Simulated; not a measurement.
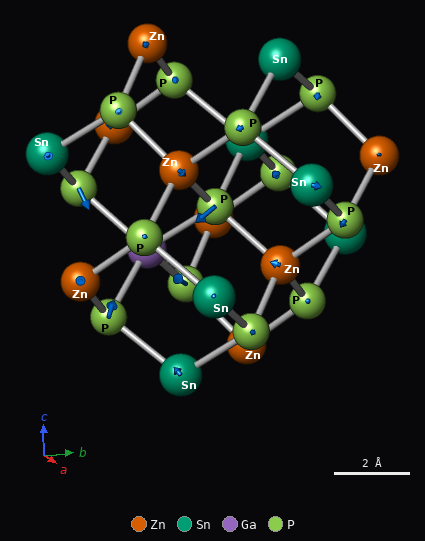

A relaxation of a defect cell of composition Zn16Sn14Ga2P32. The starting structure is drawn; blue arrows show the displacements, 5 times their true length.

Style: ball-and-stick. Shown: the atoms within 5.0 Å of the atom that moves most (axes of the cell of the calculation (origin shifted)), slightly off an axis.

Theory: DFT, PBEsol, PAW, plane waves. Settings: plane-wave cutoff 420 eV; k-point mesh 1 × 1 × 1; mesh shifted by (0.25, 0.25, 0.25); no spin polarisation; atoms relaxed in a fixed cell; force threshold 0.03 eV/Å; at most 80 steps.

Question: Atoms of which element are displaced furthest, and by how much?

Answer: Phosphorus: up to 0.16 Å, against 0.10 Å for tin.

Question: What did the optimiser do to the structure, and how much energy did it gain?

Answer: The largest move is that of a P atom, 0.16 Å along [−1 −1 −1]. By element the largest moves are P 0.16 Å, Sn 0.10 Å, Zn 0.07 Å, Ga 0.03 Å. The cell doesn't change. Near-neighbour distances that change, for instance: Ga–P 2.542 → 2.395 Å, Ga–P 2.517 → 2.371 Å, P–Sn 2.455 → 2.527 Å, P–Zn 2.313 → 2.370 Å. Among the angles between lasting bonds that change: P–Zn–P 108.7° → 114.7°, P–Zn–P 105.9° → 110.9°, Zn–P–Zn 116.4° → 111.6°. Over 5 geometry steps the energy falls by 1.073 eV per cell of the calculation. Largest force component: 0.96 eV/Å at the start, 0.021 eV/Å at the end.

Time and hardware: the PBEsol relaxation behind this (64 atoms in its input) took 10 s (wall time) on one NVIDIA GB300 GPU, with 8 threads of Arm Neoverse V2. Command: `dft run in.yaml --threads 8 --pin off --max-ram 118750MiB --runs-dir r --events-out ev --progress --plain --backend cuda --devices 0,`. The host was shared, so the time is rough. The program was a development build.
